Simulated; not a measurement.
# Stretching a chain: zigzag Sb chain

Runs of a zigzag Sb chain, by PBE; each point is a run of its own. Spin–orbit coupling is left out.

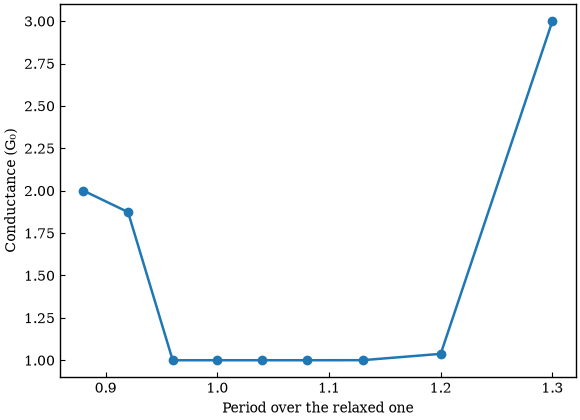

At the relaxed period the conductance is 1.00 G₀; squeezed to 0.88 of it the chain has 2.00 and drawn out to 1.30 it has 3.00. Single conductances are uncertain: the largest of the program's own error estimates, for resonances and band edges, reaches 10 %, and others add to it. The atoms stay evenly spaced along the axis here, where a real chain might bend, pair up or break. The values count the open channels of a perfect chain, without contacts. Thermal smearing keeps some of them from being whole numbers.

| Period over the relaxed one | Conductance (G₀) |
| --- | --- |
| 0.88 | 2.0 |
| 0.92 | 1.9 |
| 0.96 | 1.0 |
| 1 | 1.0 |
| 1.04 | 1.0 |
| 1.08 | 1.0 |
| 1.13 | 1.0 |
| 1.2 | 1.0 |
| 1.3 | 3.0 |

Values given without a source come from calculations.

Measured cost of this study's runs, whether or not they are used above (SCF and transmission, PBE, spin-polarised, Sb, 2 atoms, cutoff 420 eV), all on 4 threads of Arm Neoverse V2, shared host:

| k-mesh | runs | wall time |
| --- | --- | --- |
| 1×1×23 | 1 | 55 s |
| 1×1×22 | 1 | 51 s |
| 1×1×21 | 2 | 44 to 48 s each |
| 1×1×20 | 1 | 48 s |
| 1×1×19 | 1 | 46 s |
| 1×1×18 | 1 | 44 s |
| 1×1×17 | 1 | 42 s |
| 1×1×16 | 1 | 43 s |
